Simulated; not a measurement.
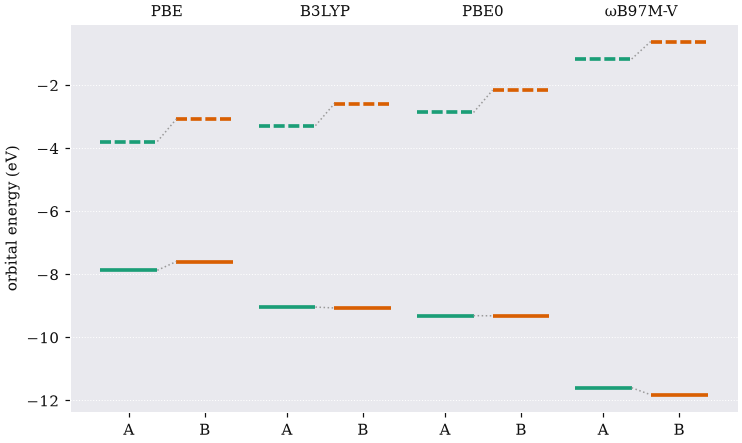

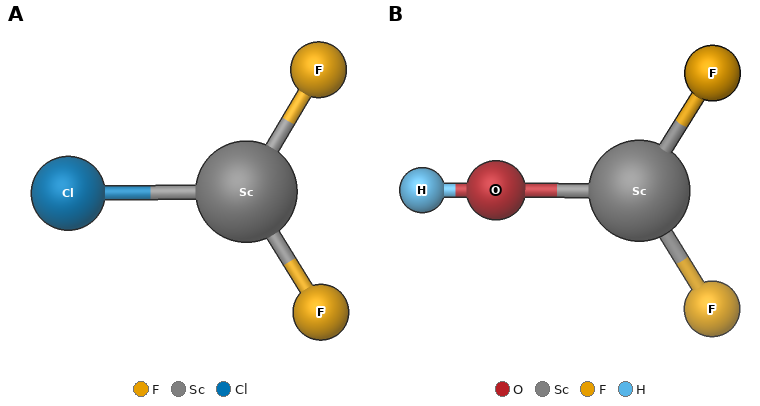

One change: A, ScClF₂ (SMILES [F][Sc]([F])[Cl]), becomes B, ScHOF₂ (SMILES [OH][Sc]([F])[F]). Cl on Sc is replaced by OH. HOMO (solid) and LUMO (dashed) computed in def2-TZVPP at PBE0-D4/def2-TZVP geometries, both minima by their frequencies, gas phase.

**What does the change do to HOMO and LUMO?**

PBE: the HOMO rises by 0.28 eV, the LUMO rises by 0.71 eV, and the separation goes from 4.08 to 4.52 eV. B3LYP: the HOMO falls by 0.03 eV, the LUMO rises by 0.70 eV, and the separation goes from 5.75 to 6.48 eV. PBE0: the HOMO hardly moves, the LUMO rises by 0.70 eV, and the separation goes from 6.44 to 7.15 eV. ωB97M-V: the HOMO falls by 0.22 eV, the LUMO rises by 0.55 eV, and the separation goes from 10.42 to 11.20 eV.

**Do the functionals agree on the effect?**

Not on every direction; the HOMO shift lies between −0.22 and 0.28 eV and the LUMO shift between 0.55 and 0.71 eV, while the separations themselves differ by up to 6.7 eV between functionals.
